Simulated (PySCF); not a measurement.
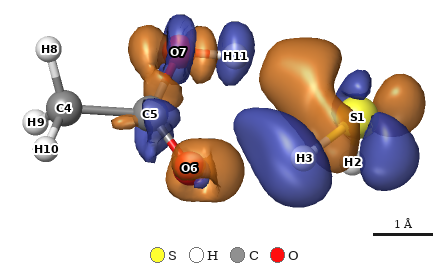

*C$_{2}$H$_{6}$O$_{2}$S, SMILES `S.CC(=O)O`. Density of the complex less the densities of the two fragments at the same geometry, ±0.008 e/Å³ (orange: gain, blue: loss). Fragment A: H2S (atoms 1–3); fragment B: H4C2O2.*

Level of theory: B3LYP/def2-TZVP (PySCF), at a geometry from GFN2-xTB. GFN2-xTB bond lengths at metals and heavier atoms can be off by up to 0.1 Å and shapes distorted, which carries into these values.

**How is the density rearranged on binding?**

Hirshfeld charges show 0.009 e passing from A to B. By Hirshfeld charges, electrons gather most on S1 (−0.029 e) and leave H3 most (+0.035 e); 0.15 e is displaced in all, which induces a dipole of 0.38 D.

**What is the interaction energy, and which contacts carry it?**

The counterpoise-corrected interaction energy of the frozen fragments is −3.3 kcal/mol without dispersion correction and −5.7 kcal/mol with D3(BJ). The pair geometry is semi-empirical, not a minimum at this level. Contacts: H3···O6, hydrogen bond, 2.00 Å, ρ = 0.025 a.u.; S1···H11, hydrogen bond, 2.35 Å, ρ = 0.021 a.u. The pose is a local one from a semi-empirical search, not shown to be the most stable.

Timing: the PySCF run behind this (11 atoms in its input) took 80 s (wall time) on one thread of Arm Neoverse V1. The host was shared, so the time is rough.
